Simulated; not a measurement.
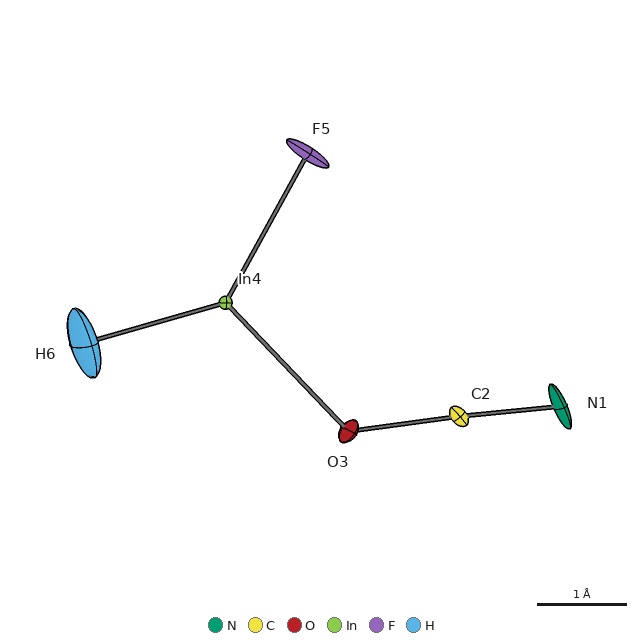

Displacement ellipsoids at the 50 % level, from the internal vibrations of the free molecule (harmonic, no overall translation or rotation; no half-axis is drawn under 0.075 Å). Vibrations computed with RKS PBE0-D4/def2-TZVP, core potentials on In. Temperature: 298 K.

List U_eq and the three principal root-mean-square amplitudes for each kind of atom.

| atom | U_eq (Å²) | rms amplitudes (Å) |
| --- | --- | --- |
| N1 | 0.0228 | 0.041, 0.178, 0.187 |
| C2 | 0.0047 | 0.055, 0.060, 0.087 |
| O3 | 0.0286 | 0.042, 0.095, 0.274 |
| In4 | 0.00069 | 0.010, 0.025, 0.037 |
| F5 | 0.0164 | 0.038, 0.119, 0.184 |
| H6 | 0.0688 | 0.094, 0.263, 0.359 |

The PBE0-D4/def2-TZVP vibrational analysis behind this (6 atoms in its input) took 2.2 min of wall time on 2 threads of Arm Neoverse V1. The host was shared, so the time is rough. The program was a development build.
